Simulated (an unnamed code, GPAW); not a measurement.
**Ballistic transport through a B chain with an H atom bridging one bond, cheap and dear**

Wanted: the zero-bias transmission of a B chain with an H atom bridging one bond on a ladder of levels, with run times.

Method: unnamed-code plane waves; Landauer transmission by layers, zero bias, in the first sound run; inputs show where later runs differ, in GPAW 26.7.0 and the unnamed code.

### 1. The starting structure

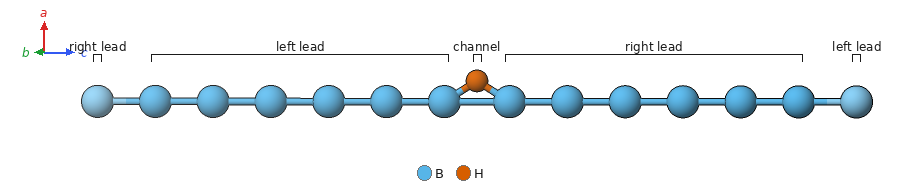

Start, viewed from the side, with the c axis across the page; boron blue, hydrogen orange. Some periodic images of atoms are drawn too.

The cell holds 13 atoms: 12 B and 1 H. Cell: a = 9.000 Å, b = 9.000 Å, c = 18.800 Å, α = 90.0°, β = 90.0°, γ = 90.0°. Regions: left lead, 6 atoms (6 B); channel, 1 atom (1 H); right lead, 6 atoms (6 B). Vacuum lies along a and b. The structure is stacked along c, and the current runs across the ab planes.

### 2. Plane-wave reference (PBE)

A plane-wave run comes first: its basis does not favour the atoms, so it serves as the reference for the orbital bases.

File input.yaml:

```yaml
crystal:
  lattice:
    - [9.0, 0.0, 0.0]
    - [0.0, 9.0, 0.0]
    - [0.0, 0.0, 18.8]
  atoms:
    - { symbol: B, position: [0.5, 0.5, 0.0412234043] }
    - { symbol: B, position: [0.5, 0.5, 0.1236702128] }
    - { symbol: B, position: [0.5, 0.5, 0.2061170213] }
    - { symbol: B, position: [0.5, 0.5, 0.2885638298] }
    - { symbol: B, position: [0.5, 0.5, 0.3710106383] }
    - { symbol: B, position: [0.5, 0.5, 0.4534574468] }
    - { symbol: H, position: [0.560858062, 0.5, 0.5] }
    - { symbol: B, position: [0.5, 0.5, 0.5465425532] }
    - { symbol: B, position: [0.5, 0.5, 0.6289893617] }
    - { symbol: B, position: [0.5, 0.5, 0.7114361702] }
    - { symbol: B, position: [0.5, 0.5, 0.7938829787] }
    - { symbol: B, position: [0.5, 0.5, 0.8763297872] }
    - { symbol: B, position: [0.5, 0.5, 0.9587765957] }
kpoints:
  mp_grid: { grid: [1, 1, 4] }
hamiltonian:
  xc: pbe
scf:
  occupations: { method: fermi_dirac, width: 0.1 }
output:
  transmission:
    leads: [[0, 1]]
    e_range: [-2, 2]
    de: 0.05
    kmesh: [1, 1]
    reduced_basis: true
  write_potential: true
  write_density: true
  volumetric_format: npy
```

Run with:

```console
$ dft run input.yaml --threads 2 --pin off --max-ram 4096MiB --backend cpu --events-out ev --progress --plain --runs-dir out
```

Numbers of over 12 decimals in the logs are rounded to 6 here.

Log:

```text
Engine: dft, x86_64-unknown-linux-gnu
Pseudopotentials: kind: paw
Pseudopotential: B, paw, valence charge 3, recommended cutoff 420 eV (normal), B.paw
Pseudopotential: H, paw, valence charge 1, recommended cutoff 420 eV (normal), H.paw
Functional definition: PBE
  parameter kappa = 0.804
  parameter beta = 0.066725
  exchange = pbe_x(kappa = kappa, mu = beta*pi^2/3)
  correlation = pbe_c(beta = beta)
Crystal: 13 atoms, lattice volume = 1522.800 Å³
Basis set: ecut = 420 eV, 29675 PW (Γ)
Bands: 32, of which v1, the nominal top of the filled ones, is band 19 counted from 1 (18 counted from 0)
Symmetry: 4 space group operations
Space group: Pmm2 (ITA 25), of the structure as read, at distance tolerance 1.2e-4 Å
k-points: 3 of 4
Non-local potential: B, projectors of the file, l = 0: 2, l = 1: 2, l = 2: 1
Non-local potential: H, projectors of the file, l = 0: 2, l = 1: 1
PAW form: soft (Blöchl's): semilocal exchange-correlation on the pseudo side does not see the compensation charge
PAW one-centre angular grid: B, 110 points (default); XC on 64 Gauss nodes
PAW one-centre angular grid: H, 110 points (default); XC on 64 Gauss nodes
Initial density: superposition of atomic densities (neutral atoms: chi_scale 0, normalization atom), corrected by the library's trained network
Initial wavefunctions: pseudopotential atomic-orbital guess
Functional: x = pbe(κ = 0.804, μ = 0.219515), c = pbe(β = 0.066725)
SCF iter   1: F=—  HF=-1864.727696 eV  |F-HF|=—  |Δ(HF+E_count)|=         —  Δρ=3.89e-3  dr2=3.32e-1  ethr=1.77e-3  ⟨swp⟩=17.3  Hψ=835  notcnv=0  defer=5
preconditioner: auto → LDOS  [metal: Δε(μ)=0.211 eV  Ē_g=7.081 eV  σ=0.100 eV  W_gap=0.48  n_scr=76 (ndim 8)  ℏωp=5.6 eV  f_vac=0.750  D(μ)=6.19/eV (n_scr^D=16)  β→1.0]
SCF iter   2: F=—  HF=-1864.704269 eV  |F-HF|=—  |Δ(HF+E_count)|=   2.34e-2  Δρ=1.24e-3  dr2=7.15e-2  ethr=8.96e-4  ⟨swp⟩=2.7  Hψ=214  notcnv=0  defer=8
SCF iter   3: F=—  HF=-1864.702967 eV  |F-HF|=—  |Δ(HF+E_count)|=   1.30e-3  Δρ=3.36e-4  dr2=4.26e-3  ethr=1.93e-4  ⟨swp⟩=2.3  Hψ=125  notcnv=0  defer=8
SCF iter   4: F=—  HF=-1864.703169 eV  |F-HF|=—  |Δ(HF+E_count)|=   2.02e-4  Δρ=1.30e-4  dr2=7.12e-4  ethr=1.15e-5  ⟨swp⟩=2.0  Hψ=129  notcnv=0  defer=8
SCF iter   5: F=—  HF=-1864.703196 eV  |F-HF|=—  |Δ(HF+E_count)|=   2.67e-5  Δρ=3.40e-5  dr2=2.75e-5  ethr=1.92e-6  ⟨swp⟩=2.3  Hψ=133  notcnv=0  defer=8
SCF iter   6: F=—  HF=-1864.703226 eV  |F-HF|=—  |Δ(HF+E_count)|=   2.99e-5  Δρ=7.79e-6  dr2=1.83e-6  ethr=7.42e-8  ⟨swp⟩=2.3  Hψ=162  notcnv=0  defer=8
SCF iter   7: F=-1864.703227 eV  HF=-1864.703227 eV  |F-HF|=2.92e-8  |Δ(HF+E_count)|=   1.11e-6  Δρ=1.52e-6  dr2=5.87e-8  ethr=2.70e-10  ⟨swp⟩=17.3  Hψ=535  notcnv=0
SCF 1 converged in 7 iterations: F = -1864.703227 eV  dr2 = 5.87e-8
  greatest PAW one-centre occupation: 0.598 electrons in one spin orbital (limit 2), on the B atom at site 12 (counted from 0), in its partial waves of l = 0
transmission: 24 of 144 steps passed
transmission: 48 of 144 steps passed
[...]
transmission: 144 of 144 steps passed
WARN: The output density's exchange-correlation potential varies sharply where the density is thin. Do not read a vacuum level from v_tot or v_xc, or from such a field of the output density. On a cell that repeats whose density bears no net charge and no dipole along the vacuum's axis use v_es (v_loc + v_h of the components); under efield.dipole_correction with no amplitude use v_es + v_field, which holds any externa [...]
SCF converged after 7 iterations
Free energy (F): -1864.703227 eV
Harris-Foulkes:  -1864.703227 eV  (|F-HF|=2.92e-8)
Internal energy: -1864.496123 eV  (E = F + TS)
E sigma→0 (E₀):  -1864.599675 eV
Entropy (-TS):   -0.207104 eV (-15.931 meV/atom)
Fermi energy:    -4.886523 eV
--- Per-component energies (eV) ---
  E_band       = -340.428563
  E_kinetic    = 544.748871
  E_local      = -2707.167702  (includes V_loc(G=0)·N_el)
  E_nonlocal   = 163.230370
  E_hartree    = 1061.329876
  E_xc         = -365.825207
  E_vxc        = -429.185180  (∫ρ·V_xc dr)
  E_paw        = -945.440435  (= ΣΔE_a)
  E_vpaw       = -34.716948  (= ΣTr[D̂ρ^β])
  E_aug_tail   = -0.001863  (compensation charges beyond the density's cutoff)
  E_ewald      = 384.629968
  E_smearing   = -0.207104  (= −TS)
  E_closure    = 0.000000  (closes the sum)
  Σ components = -1864.703227   (vs F -1864.703227, Δ=0.00e0)
--- Band table (eV) ---
  k-point 0: bands = [... 15 lower, -5.5511, -5.4900, -5.4765, -4.4755, -4.3425, -4.3097, -4.3049, -2.4759, ... 9 higher]
  k-point 1: bands = [... 15 lower, -5.6802, -5.3501, -5.2873, -4.7764, -4.6852, -3.9896, -3.8796, -3.0076, ... 9 higher]
  k-point 2: bands = [... 15 lower, -5.7491, -5.1516, -5.0319, -5.0195, -5.0054, -3.5796, -3.4678, -3.4107, ... 9 higher]
--- Transmission ---
  basis      : 717 plane waves across, 24 finite elements along
  points     : 1, standing for a mesh of 1 x 1
  energies   : 81 from -2.000000 to 2.000000 eV about the Fermi level, 0.050000 eV apart; the leads are filled to 0.000000 eV, and channels, transmission and decay are at 0.000000 eV
  crystal 0  : B1, at the sites [0, 1], period 1.5500 Å, over 18.60 Å; its Hamiltonian steps by up to 19.9 meV
    offset         : up to 0.0000 Å between an atom of the period and one for which it stands
    channels       : 2.000000e0 a spin
    conductance    : none, the energies end too early or step too widely for 300 K: set another output.transmission.e_range or a lower de, or, where they end at an eighth of basis.ecutwfc, a higher one
  junction   : crystal 0 to crystal 0, 0.58 to 17.83 Å
    transmission   : 1.913370e0 a spin
    error estimate : 2.432177e-4 a spin from the reduction of the transverse basis, at the most 4.778481e-4 at -0.800000 eV
    conductance    : none, the energies end too early or step too widely for 300 K: set another output.transmission.e_range or a lower de, or, where they end at an eighth of basis.ecutwfc, a higher one
```

Wall time 25 s (2 threads of Intel Xeon Platinum 8488C (Sapphire Rapids), shared host); peak memory 1 GiB.

Numbers from this step:

```yaml
free_energy: -1864.7032 eV
smearing_term_ts: 0.2071 eV
symmetry_operations: 4
lead_level: 0 eV from the Fermi level
transmission_at_the_fermi_level_one_spin: 1.913
open_channels_of_the_lead_at_the_fermi_level_one_spin: 2
step_of_the_potential_along_the_lead: 19.9 meV
offset_of_the_lead: 0 Å
```

One spin. Table of transmission, zone mean by energy, zero at the Fermi level:

```
energy (eV)  transmission, zone mean
     -2.000                        0
     -1.800                        0
     -1.600                        0
     -1.400                        0
     -1.200                        0
     -1.000                        0
     -0.800                     1.12
     -0.600                     1.66
     -0.400                     1.84
     -0.200                     1.90
      0.000                     1.91
      0.200                     1.92
      0.400                     1.93
      0.600                     1.94
      0.800                     1.94
      1.000                     1.95
      1.200                     1.96
      1.400                     1.97
      1.600                     1.98
      1.800                     1.98
      2.000                     1.98
```

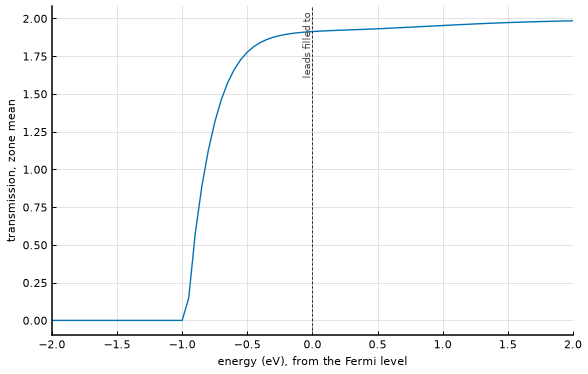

Transmission, zone mean, plotted against energy.

One spin. Open channels, zone mean against energy, zero at the Fermi level:

```
energy (eV)  open channels, zone mean
     -1.000                         0
     -0.800                         2
     -0.600                         2
     -0.400                         2
     -0.200                         2
      0.000                         2
      0.200                         2
      0.400                         2
      0.600                         2
      0.800                         2
      1.000                         2
      1.200                         2
      1.400                         2
      1.600                         2
      1.800                         2
      2.000                         2
```

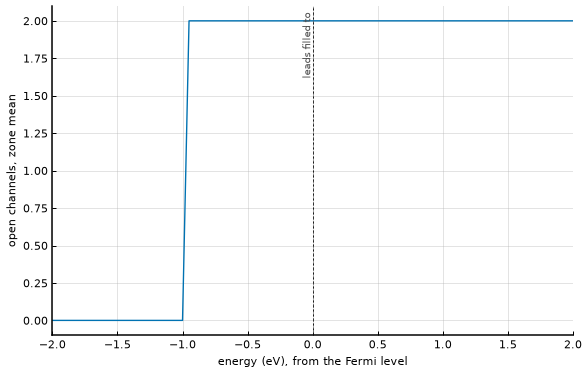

Open channels, zone mean against energy.

Crystal 0, spin -, k parallel (0, 0); distinct values, listed up to 1.5 1/Å. The Im kz of the slowest decaying states by energy, zero at the Fermi level:

```
energy (eV)  decay 1 (Å⁻¹)  decay 2 (Å⁻¹)  decay 3 (Å⁻¹)  decay 4 (Å⁻¹)
    -2.0000          0.299          0.531          0.532           1.36
    -1.7500          0.355          0.462          0.464           1.34
    -1.5000          0.382          0.383          0.400           1.31
    -1.2500          0.278          0.280          0.437           1.29
    -1.0000         0.0954          0.102          0.469           1.26
    -0.7500          0.497           1.23           1.37           1.41
    -0.5000          0.520           1.21           1.34           1.39
    -0.2500          0.541           1.18           1.32           1.37
     0.0000          0.559           1.15           1.29           1.34
     0.2500          0.575           1.12           1.27           1.32
     0.5000          0.589           1.09           1.24           1.29
     0.7500          0.601           1.06           1.22           1.27
     1.0000          0.611           1.03           1.19           1.24
     1.2500          0.620          0.993           1.16           1.21
     1.5000          0.627          0.958           1.13           1.19
     1.7500          0.633          0.922           1.10           1.16
     2.0000          0.637          0.885           1.07           1.13
```

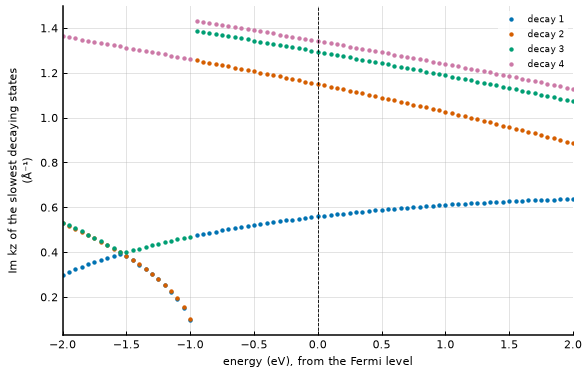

Im kz of the slowest decaying states against energy.

Crystal 0, spin -, k parallel (0, 0). Re kz of states that move upwards against energy, zero at the Fermi level:

```
energy (eV)  channel 1 (Å⁻¹)  channel 2 (Å⁻¹)
    -1.0000                -                -
    -0.7500            0.241            0.243
    -0.5000            0.356            0.357
    -0.2500            0.442            0.443
     0.0000            0.514            0.515
     0.2500            0.577            0.578
     0.5000            0.633            0.634
     0.7500            0.686            0.687
     1.0000            0.734            0.735
     1.2500            0.780            0.781
     1.5000            0.823            0.824
     1.7500            0.864            0.865
     2.0000            0.904            0.904
```

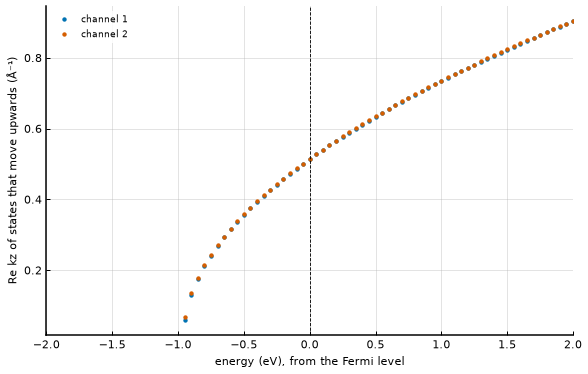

Re kz of states that move upwards against energy.

The electrostatic potential energy of an electron (with the applied field's), less the Fermi level, planar mean oscillates, so the rows of the table below give means over windows of 1.54 Å about each position, cut where the curve ends. Its maxima inside the range that stand out by 2 % of the span (Å: eV): 1.6: 5.38, 3.1: 5.39, 4.7: 5.37, 6.2: 5.35, 7.8: 5.35, 9.5: 5.05, 11.0: 5.35, 12.6: 5.35, 14.1: 5.37, 15.7: 5.39, 17.2: 5.38. Its minima: 0.7: 4.59, 2.4: 4.59, 3.8: 4.60, 5.4: 4.56, 7.0: 4.55, 8.5: 4.52, 10.3: 4.52, 11.8: 4.55, 13.4: 4.56, 15.0: 4.60, 16.4: 4.59, 18.1: 4.59.

Electrostatic potential energy of an electron (with the applied field's), less the Fermi level, planar mean against z; means over each step:

```
z (Å)  electrostatic potential energy of an electron (with the applied field's), less the Fermi level, planar mean (eV)
 0.77                                                                                                              4.99
 2.31                                                                                                              4.99
 3.85                                                                                                              4.99
 5.39                                                                                                              4.96
 6.93                                                                                                              4.94
 8.47                                                                                                              4.88
10.01                                                                                                              4.84
11.55                                                                                                              4.94
13.09                                                                                                              4.96
14.63                                                                                                              4.99
16.17                                                                                                              4.99
17.71                                                                                                              4.99
```

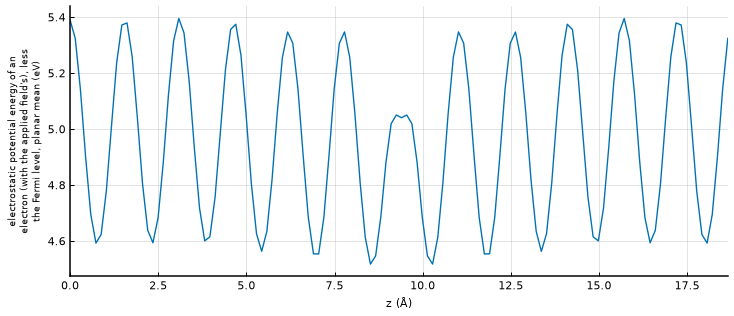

Electrostatic potential energy of an electron (with the applied field's), less the Fermi level, planar mean, plotted against z.

The valence density, planar mean oscillates, so the rows of the table below give means over windows of 1.62 Å about each position, cut where the curve ends. Its maxima inside the range that stand out by 2 % of the span (Å: e/Å³): 1.5: 0.0266, 3.1: 0.0266, 4.7: 0.0267, 6.3: 0.0265, 7.9: 0.0271, 9.4: 0.0331, 10.9: 0.0271, 12.5: 0.0265, 14.1: 0.0267, 15.7: 0.0266, 17.3: 0.0266. Its minima: 0.7: 0.0194, 2.4: 0.0193, 3.8: 0.0196, 5.4: 0.0193, 7.0: 0.0194, 8.5: 0.0219, 10.3: 0.0219, 11.8: 0.0194, 13.4: 0.0193, 15.0: 0.0196, 16.4: 0.0193, 18.1: 0.0194.

Table of valence density, planar mean by z; means over each step:

```
z (Å)  valence density, planar mean (e/Å³)
 0.81                               0.0240
 2.43                               0.0240
 4.05                               0.0241
 5.67                               0.0240
 7.29                               0.0240
 8.91                               0.0271
10.53                               0.0253
12.15                               0.0238
13.77                               0.0240
15.39                               0.0239
17.01                               0.0238
18.63                               0.0226
```

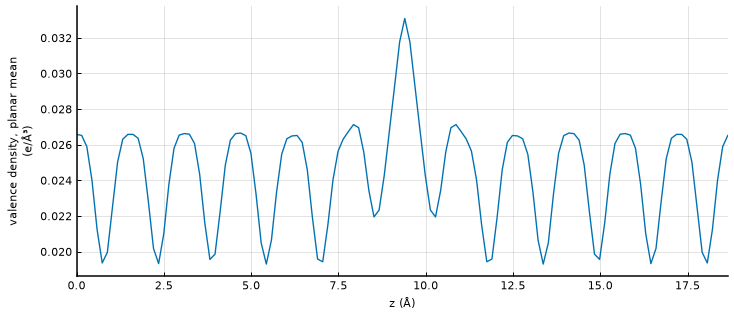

Valence density, planar mean against z.

T at the Fermi level is 1.91 of 2 open channels a spin.

(Part 1 of 3 ends here.)

[Logs are printed without paths, hosts, clocks, repeated set-up lines and the standing remarks that a program may print on its own settings, such as how far it seeks lower states.]

[Hosts, paths, dates, database ids (printed as entryN), source tags and the programs' standing remarks are cut or masked in the printed files.]
